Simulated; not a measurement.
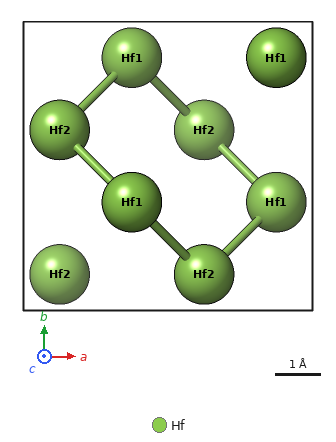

Fig. 1: The structure (ball-and-stick view of the cell 4 times as large as that of the calculation, set on its symmetry axes, along the c axis; atoms are numbered from 1 in the order of the input).

Hf: single-point calculation

System: Hf (Fd-3m, 2 atoms in the cell).
Method: DFT, PBE, all-electron PAW with datasets made for the crystal, scalar-relativistic, no spin polarisation.

Its volume is 0.95 times that of the source entry. It belongs to a series of runs on one base structure; here: volume scaled by 0.95, crystal datasets. Figures and captions count atoms from 1; the log counts them from 0 in places.

### The input
```yaml
crystal:
  lattice:
    - [0.0, 3.2175065968, 3.2175065968]
    - [3.2175065968, 0.0, 3.2175065968]
    - [3.2175065968, 3.2175065968, 0.0]
  atoms:
    - { symbol: Hf, position: [-0.125, -0.125, -0.125] }
    - { symbol: Hf, position: [0.125, 0.125, 0.125] }
kpoints:
  mp_grid: { grid: [12, 12, 12] }
scf:
  occupations: { method: fermi_dirac, width: 0.1 }
hamiltonian:
  xc: pbe
  pseudopotentials: { kind: all_electron, datasets: crystal }
output:
  forces: true
  stress: true
  eigenvalues: true
```

Run on 1 thread of Arm Neoverse V1, 112 GiB of memory available, shared host.

Command:
```bash
dft run input.yaml --threads 1 --pin off --max-ram 2048MiB --backend cpu --events-out ev --progress --plain --runs-dir out
```

### The program's output
```
hamiltonian.pseudopotentials.datasets: crystal makes datasets for this crystal and solves the spheres of its atoms anew in each pass: cutoff 380.0 eV, the density's 1520.0 eV; recipe a0d0919a9793.33, for an error of 0.50 meV an atom under PBE, 1.0 meV for the cell; an energy difference from a run of another recipe may be off by several times the error for the cell, under r2SCAN by more, where some 0.1 meV an atom stays at smaller errors; Hf in spheres of 1.376 Å, 26 of its electrons in bands
band count auto-derived: 35 (N_el = 52.0; filled up to band 26; 32 by the electrons, moments and atoms)
Engine: dft, aarch64-unknown-linux-gnu
Pseudopotentials: kind: all_electron
Pseudopotential: Hf, paw, valence charge 26, recommended cutoff 380 eV (normal), crystal/all_electron/pbe/scalar/gaussian/Hf, Koelling and Harmon's equation, gaussian nucleus
Functional definition: PBE
  parameter kappa = 0.804
  parameter beta = 0.06672455060314922
  exchange = pbe_x(kappa = kappa, mu = beta*pi^2/3)
  correlation = pbe_c(beta = beta)
Crystal: 2 atoms, lattice volume = 66.618 Å³
Basis set: ecut = 380 eV, 1139 PW (Γ), exchange–correlation on 60×60×60 points (8 copies of the dense FFT grid, shifted against one another)
Bands: 35, of which v1, the nominal top of the filled ones, is band 26 counted from 1 (25 counted from 0)
Symmetry: 48 space group operations
Space group: Fd-3m (ITA 227), of the structure as read, at distance tolerance 4.1e-5 Å
k-points: 72 of 1728
Non-local potential: Hf, projectors of the file, l = 0: 2, l = 1: 2, l = 2: 1, l = 3: 2
PAW form: soft (Blöchl's): semilocal exchange-correlation on the pseudo side does not see the compensation charge
PAW one-centre angular grid: Hf, 590 points (default); XC on its mesh's 1825 points in the sphere
Initial density: superposition of atomic densities (neutral atoms: chi_scale 0, normalization atom)
Initial wavefunctions: pseudopotential atomic-orbital guess
Functional: x = pbe(κ = 0.804, μ = 0.2195149727645171), c = pbe(β = 0.06672455060314922)
iter 1 solved again at ethr=2.55e-4 eV; its pass at ethr=1.00e-1 eV (dr2=1.32e-1 eV) is discarded
SCF iter   1: F=—  HF=-820495.195535 eV  |F-HF|=—  |Δ(HF+E_count)|=         —  Δρ=1.46e-2  dr2=1.29e-1  ethr=2.55e-4  ⟨swp⟩=4.2  Hψ=12614  notcnv=0
preconditioner: auto → LDOS  [metal: Δε(μ)=0.017 eV  Ē_g=18.063 eV  σ=0.100 eV  W_gap=0.04  n_scr=14 (ndim 8)  ℏωp=31.5 eV  f_vac=0.048  D(μ)=4.68/eV (n_scr^D=58)  β→1.0]
iter 2 solved again at ethr=1.74e-5 eV; its pass at ethr=2.49e-4 eV (dr2=9.03e-3 eV) is discarded
SCF iter   2: F=—  HF=-820495.171169 eV  |F-HF|=—  |Δ(HF+E_count)|=   2.44e-2  Δρ=4.49e-3  dr2=9.03e-3  ethr=1.74e-5  ⟨swp⟩=2.0  Hψ=11243  notcnv=0
SCF iter   3: F=—  HF=-820495.170534 eV  |F-HF|=—  |Δ(HF+E_count)|=   6.35e-4  Δρ=2.13e-3  dr2=3.30e-3  ethr=1.74e-5  ⟨swp⟩=3.0  Hψ=5686  notcnv=0
SCF iter   4: F=—  HF=-820495.168326 eV  |F-HF|=—  |Δ(HF+E_count)|=   2.21e-3  Δρ=6.02e-4  dr2=2.09e-4  ethr=6.34e-6  ⟨swp⟩=3.0  Hψ=6583  notcnv=0
SCF iter   5: F=—  HF=-820495.171915 eV  |F-HF|=—  |Δ(HF+E_count)|=   3.59e-3  Δρ=2.45e-4  dr2=4.02e-5  ethr=4.02e-7  ⟨swp⟩=3.0  Hψ=6763  notcnv=0
SCF iter   6: F=—  HF=-820495.171925 eV  |F-HF|=—  |Δ(HF+E_count)|=   9.92e-6  Δρ=1.07e-4  dr2=6.36e-6  ethr=7.72e-8  ⟨swp⟩=3.0  Hψ=4980  notcnv=0
SCF iter   7: F=—  HF=-820495.171907 eV  |F-HF|=—  |Δ(HF+E_count)|=   1.82e-5  Δρ=2.54e-5  dr2=4.87e-7  ethr=1.22e-8  ⟨swp⟩=3.0  Hψ=6574  notcnv=0
SCF iter   8: F=-820495.171941 eV  HF=-820495.171941 eV  |F-HF|=2.68e-9  |Δ(HF+E_count)|=   3.42e-5  Δρ=4.15e-6  dr2=1.62e-8  ethr=9.36e-10  ⟨swp⟩=3.0  Hψ=6362  notcnv=0
SCF 1 converged in 8 iterations: F = -820495.171942 eV  dr2 = 1.62e-8
  Residual-converged pass: ⟨swp⟩=3.2  Hψ=4052  notcnv=0  max |occ|·‖R‖ = 5.2e-6 eV (tolerance 5.3e-6 eV)  dr2=1.60e-8  dr2_onsite=4.74e-8  max |Δocc| = 2.3e-8
  greatest PAW one-centre occupation: 0.999 electrons in one spin orbital (limit 2), on the Hf atom at site 1 (counted from 0), in its partial waves of l = 3
```

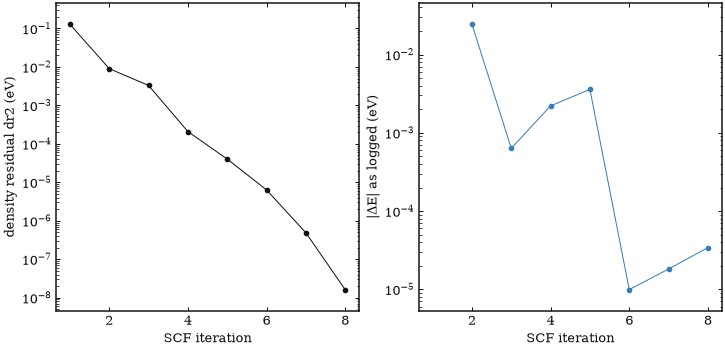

Fig. 2: Convergence of the self-consistent field: density residual dr2 and size of the energy change against the SCF iteration. The residual falls at every step.

```
SCF converged after 8 iterations
Free energy (F): -820495.171942 eV
Harris-Foulkes:  -820495.171942 eV  (|F-HF|=2.68e-9)
Internal energy: -820495.013896 eV  (E = F + TS)
E sigma→0 (E₀):  -820495.092919 eV
Entropy (-TS):   -0.158046 eV (-79.023 meV/atom)
Past the cutoff: the bands carry plane waves up to 1.75 times it, of which those up to 1.5 times it add -0.000998 eV an atom, each by itself; the spheres take 0.000685 eV an atom off the energy for waves past 1.75 times it
By the cutoff:   a pressure is off by up to 0.008 GPa (1.2 times the spheres' own share and the shells' term, over an atom's volume, and 0.004 GPa: a bound that held against runs at twice the plane waves)
Past the cutoffs: a stress includes 0.0011 GPa for waves and charges beyond them, in addition to the slope of what the spheres take
In the spheres:  the bands' charges fall short by 1.9e-7 e at most (sound up to 1e-3)
Fermi energy:    12.072590 eV
--- Per-component energies (eV) ---
  E_band       = -331.396514
  E_kinetic    = 487.793872
  E_local      = -11124.996858  (includes V_loc(G=0)·N_el)
  E_nonlocal   = -4393.758001
  E_hartree    = 5449.161728
  E_xc         = -166.254439
  E_vxc        = -216.285633  (∫ρ·V_xc dr)
  E_paw        = -836040.113214  (= ΣΔE_a)
  E_vpaw       = -29424.152519  (= ΣTr[D̂ρ^β])
  E_ewald      = -8148.538988
  E_smearing   = -0.158046  (= −TS)
  E_closure    = 33441.692005  (closes the sum)
  Σ components = -820495.171942   (vs F -820495.171942, Δ=0.00e0)
  The terms above E_closure are by the made datasets' own strengths, without shells solved beside the bands.
--- Forces (eV/Å), atoms counted from 1 ---
  atom   1  Hf     0.00000000    -0.00000000     0.00000000
  atom   2  Hf     0.00000000     0.00000000    -0.00000000
  max |Σ_I F_I| component: 5.55e-17 eV/Å
--- Stress (GPa, compression-positive) ---
        1.642938      -0.000000       0.000000
       -0.000000       1.642938      -0.000000
        0.000000      -0.000000       1.642938
  P = ⅓ Tr σ = 1.6429 GPa (16.429 kbar)
--- Band table (eV; the first three rows and the last of 72) ---
  k-point 0: bands = ["-49.9564", "-49.7580", "-18.8928", "-18.8928", "-18.8928", "-18.2260", "-18.2260", "-18.2260", "0.0752", "0.1125", "0.1125", "0.1125", "0.1366", "0.1366", "0.1366", "0.1814", "0.1814", "0.1814", "0.2002", "0.2002", "0.2002", "0.2130", "6.8726", "11.6853", "11.6853", "12.2247", "12.2247", "12.2247", "14.2058", "14.2058", "14.2058"]
  k-point 1: bands = ["-49.9539", "-49.7605", "-18.8981", "-18.8981", "-18.8920", "-18.2277", "-18.2204", "-18.2204", "0.0763", "0.1124", "0.1124", "0.1126", "0.1363", "0.1381", "0.1381", "0.1799", "0.1799", "0.1812", "0.1999", "0.1999", "0.2001", "0.2122", "6.9709", "11.6130", "11.6130", "12.2000", "12.3487", "12.3487", "13.9893", "14.1926", "14.1926"]
  k-point 2: bands = ["-49.9467", "-49.7678", "-18.9123", "-18.9123", "-18.8897", "-18.2324", "-18.2055", "-18.2055", "0.0795", "0.1127", "0.1127", "0.1129", "0.1353", "0.1415", "0.1415", "0.1760", "0.1760", "0.1806", "0.1989", "0.1989", "0.1999", "0.2101", "7.2577", "11.5172", "11.5172", "12.1412", "12.5590", "12.5590", "13.4425", "14.1973", "14.1973"]
  k-point 71: bands = ["-49.8577", "-49.8577", "-19.0393", "-19.0393", "-18.5669", "-18.5669", "-18.0746", "-18.0746", "0.1067", "0.1067", "0.1268", "0.1268", "0.1364", "0.1364", "0.1569", "0.1569", "0.1697", "0.1697", "0.1840", "0.1840", "0.1984", "0.1984", "10.6916", "10.6916", "10.9327", "10.9327", "13.0686", "13.0686", "13.2105", "13.2105", "16.3748"]
```

### Key numbers

- outcome: converged
- space group (tolerance 0.01 Å): Fd-3m (227)
- electrons in bands (core shells apart): 52
- free energy: −820495.1719 eV
- Fermi energy: 12.073 eV
- pressure: 1.64 GPa
- largest force (length of the vector): under 0.001 eV/Å
- wall time: 30 s
- peak memory: 0.7 GiB

### Notes

Spin–orbit coupling is left out, which matters for Hf.
